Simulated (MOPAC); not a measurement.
# AM1 run of C6H12O (ethyl isopropyl ketone)

Aim: the vertical ionisation energy of C6H12O (ethyl isopropyl ketone) at AM1, from 2 runs. 

The calculation is run with MOPAC 23.2.5.

**1. The molecule**

C6H12O has 19 atoms, charge 0, and is taken as a singlet. As SMILES, `CCC(=O)C(C)C`. The shape was relaxed beforehand at AM1. This is one conformer, not always the lowest.

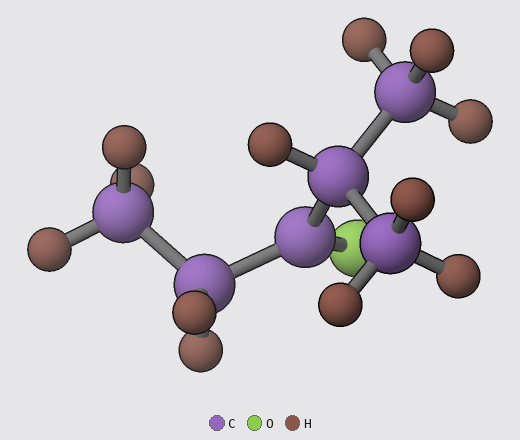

The structure, seen from a chosen angle (carbon purple, oxygen green, hydrogen brown).

**2. The harmonic vibrations at AM1**

c6h12o.mop

```
AM1 FORCE THERMO THREADS=1 AUX(PRECISION=6)
C6H12O

C 2.088321 1 -0.959738 1 0.933129 1
C 1.284256 1 -1.116087 1 -0.332916 1
C -0.175274 1 -0.835410 1 -0.091935 1
O -0.990304 1 -1.745042 1 0.084386 1
C -0.572755 1 0.624658 1 -0.100266 1
C -0.904279 1 1.047974 1 -1.517676 1
C -1.745297 1 0.876069 1 0.823304 1
H 1.723819 1 -1.664393 1 1.719487 1
H 3.163647 1 -1.182577 1 0.729584 1
H 2.012489 1 0.082237 1 1.328426 1
H 1.397261 1 -2.162894 1 -0.723104 1
H 1.665311 1 -0.412975 1 -1.120013 1
H 0.309136 1 1.227419 1 0.260181 1
H -0.031663 1 0.876909 1 -2.193048 1
H -1.776132 1 0.466835 1 -1.904132 1
H -1.163830 1 2.133735 1 -1.538353 1
H -1.465512 1 0.640796 1 1.878017 1
H -2.609015 1 0.227999 1 0.536447 1
H -2.059373 1 1.945445 1 0.764244 1
```

The run is started by

```
$ mopac c6h12o.mop
```

c6h12o.out:

```text
MOPAC v23.2.5
AM1 CALCULATION RESULTS
[...]
           Empirical Formula: C6 H12 O  =    19 atoms
      MOLECULAR POINT GROUP   :   C1
[...]
 DIPOLE           X         Y         Z       TOTAL
 POINT-CHG.    -0.706    -0.950     1.986     2.312
 HYBRID        -0.095    -0.193     0.272     0.347
 SUM           -0.801    -1.143     2.259     2.655
          GRADIENT NORM =   0.13817
[...]
          ZERO POINT ENERGY     107.320 KCAL/MOL
[...]
 FREQUENCY            36.78         C  5 -- C  7         +12.2% (999.0%)      0.0%
[...]
 FREQUENCY            64.26         C  1 -- C  2         +21.0% (999.0%)      0.0%
[...]
 FREQUENCY          3090.29         C  2 -- H 12         +46.7% ( 67.5%)     96.9%
[...]
 FREQUENCY          3155.44         C  1 -- H  9         +20.4% ( 43.5%)     96.5%
[...]
 FREQUENCY          3155.53         C  6 -- H 16         +20.1% ( 43.2%)     96.6%
[...]
 FREQUENCY          3157.02         C  7 -- H 17         +34.4% ( 56.5%)     96.8%
[...]
   TEMP. (K)   PARTITION FUNCTION   H.O.F.    ENTHALPY  HEAT CAPACITY ENTROPY
                                   KCAL/MOL   CAL/MOLE    CAL/K/MOL  CAL/K/MOL
 298.00  VIB.     0.6651D+03                  3925.8960    24.7348    26.0910
         ROT.     0.2686D+06                   888.2803     2.9808    27.8227
         INT.     0.1787D+09                  4814.1763    27.7156    53.9137
         TRA.     0.9691D+27                  1480.4672     4.9680    39.7205
         TOT.                      -65.348    6294.6434    32.6836    93.6343
 200.00  VIB.     0.7068D+02                  1882.3983    17.2839    17.8739
         ROT.     0.1477D+06                   596.1613     2.9808    26.6341
[...]
           FORCE CONSTANT IN CARTESIAN COORDINATES (Millidynes/A)
    ATOM   CHEMICAL       X               Y               Z
   NUMBER   SYMBOL  FORCE CONSTANT  FORCE CONSTANT  FORCE CONSTANT
      1       C        8.736106        8.143087        8.052303
      2       C        8.688494        8.724424        8.558982
      3       C        5.637232       10.540028       16.215064
      4       O        2.024220        4.417594       12.737653
      5       C        8.560110        9.268691        8.987575
      6       C        8.405956        8.279358        8.305115
      7       C        8.190878        8.648270        8.282136
      8       H        1.354421        1.688242        3.703575
      9       H        1.323292        4.781963        0.652572
     10       H        1.380866        1.629893        3.739682
[...]
 * JOB ENDED NORMALLY *
[...]
```

It took 0.7 s on 1 thread of Arm Neoverse N1, shared host.

**3. The doublet cation: the energy at AM1**

job.mop

```
AM1 DISP UHF CHARGE=1 1SCF THREADS=1 AUX(PRECISION=6)
C6H12O, AM1

C      2.088321 1    -0.959738 1     0.933129 1
C      1.284256 1    -1.116087 1    -0.332916 1
C     -0.175274 1    -0.835410 1    -0.091935 1
O     -0.990304 1    -1.745042 1     0.084386 1
C     -0.572755 1     0.624658 1    -0.100266 1
C     -0.904279 1     1.047974 1    -1.517676 1
C     -1.745297 1     0.876069 1     0.823304 1
H      1.723819 1    -1.664393 1     1.719487 1
H      3.163647 1    -1.182577 1     0.729584 1
H      2.012489 1     0.082237 1     1.328426 1
H      1.397261 1    -2.162894 1    -0.723104 1
H      1.665311 1    -0.412975 1    -1.120013 1
H      0.309136 1     1.227419 1     0.260181 1
H     -0.031663 1     0.876909 1    -2.193048 1
H     -1.776132 1     0.466835 1    -1.904132 1
H     -1.163830 1     2.133735 1    -1.538353 1
H     -1.465512 1     0.640796 1     1.878017 1
H     -2.609015 1     0.227999 1     0.536447 1
H     -2.059373 1     1.945445 1     0.764244 1
```

The run is started by

```
$ mopac job.mop
```

job.out:

```text
MOPAC v23.2.5
AM1 CALCULATION RESULTS
[...]
           Empirical Formula: C6 H12 O  =    19 atoms
      MOLECULAR POINT GROUP   :   C1
[...]
     SCF FIELD WAS ACHIEVED
[...]
                              SUM =        155.04940 KCAL/MOL = FINAL HEAT OF FORMATION
          TOTAL ENERGY            =      -1245.18578 EV
          ELECTRONIC ENERGY       =      -5499.51693 EV
          CORE-CORE REPULSION     =       4254.33114 EV
          COSMO AREA              =        153.39 SQUARE ANGSTROMS
          COSMO VOLUME            =        150.61 CUBIC ANGSTROMS
          IONIZATION POTENTIAL    =         16.718601 EV
          ALPHA SOMO LUMO (EV)    =        -16.719 -6.322
          BETA  SOMO LUMO (EV)    =        -16.760 -8.699
          NO. OF ALPHA ELECTRONS  =         21
          NO. OF BETA  ELECTRONS  =         20
          MOLECULAR WEIGHT        =        100.1602         POINT GROUP:  C1
[...]
                             CARTESIAN COORDINATES
   1    C        2.088321000    -0.959738000     0.933129000
   2    C        1.284256000    -1.116087000    -0.332916000
   3    C       -0.175274000    -0.835410000    -0.091935000
   4    O       -0.990304000    -1.745042000     0.084386000
   5    C       -0.572755000     0.624658000    -0.100266000
   6    C       -0.904279000     1.047974000    -1.517676000
   7    C       -1.745297000     0.876069000     0.823304000
   8    H        1.723819000    -1.664393000     1.719487000
   9    H        3.163647000    -1.182577000     0.729584000
  10    H        2.012489000     0.082237000     1.328426000
  11    H        1.397261000    -2.162894000    -0.723104000
  12    H        1.665311000    -0.412975000    -1.120013000
  13    H        0.309136000     1.227419000     0.260181000
[...]
              NET ATOMIC CHARGES AND DIPOLE CONTRIBUTIONS
  ATOM NO.   TYPE          CHARGE      No. of ELECS.   s-Pop       p-Pop
    1          C          -0.232884        4.2329     1.22868     3.00421
    2          C          -0.160854        4.1609     1.23810     2.92275
    3          C           0.234889        3.7651     1.30770     2.45742
    4          O           0.114512        5.8855     1.91325     3.97224
    5          C          -0.093924        4.0939     1.23307     2.86086
    6          C          -0.233647        4.2336     1.23219     3.00146
    7          C          -0.246116        4.2461     1.23254     3.01358
    8          H           0.115001        0.8850     0.88500
    9          H           0.155507        0.8445     0.84449
   10          H           0.106932        0.8931     0.89307
   11          H           0.163201        0.8368     0.83680
   12          H           0.167984        0.8320     0.83202
[...]
 DIPOLE           X         Y         Z       TOTAL
 POINT-CHG.     1.518     0.286    -0.510     1.627
 HYBRID        -0.089    -0.254    -0.039     0.272
 SUM            1.430     0.032    -0.549     1.532
[...]
                    (S**2)  =    0.766309
[...]
 * JOB ENDED NORMALLY *
[...]
```

Wall time 0.06 s (1 thread of Arm Neoverse N1, shared host).

**4. Outcome**

At AM1:

| quantity | value |
| --- | --- |
| run 2, AM1: heat of formation | -65.3 kcal/mol |
| run 2, AM1: lowest harmonic wavenumber | 37 cm⁻¹ |
| run 2, AM1: highest harmonic wavenumber | 3157 cm⁻¹ |
| run 2, AM1: zero-point energy | 449.0 kJ/mol |
| doublet cation: total energy | -45.75973 Eh |
| doublet cation: HOMO energy (over α and β) | -16.72 eV |
| doublet cation: LUMO energy (over α and β) | -8.70 eV |
| doublet cation: heat of formation | 155.0 kcal/mol |
| doublet cation: ⟨S²⟩ | 0.766 |
| vertical ionisation energy (to the doublet cation) | 9.557 eV |

In words: Removing an electron at fixed nuclei costs 9.56 eV (922 kJ/mol). All 51 modes (run 2, AM1) are real, so the shape is a minimum at this level.
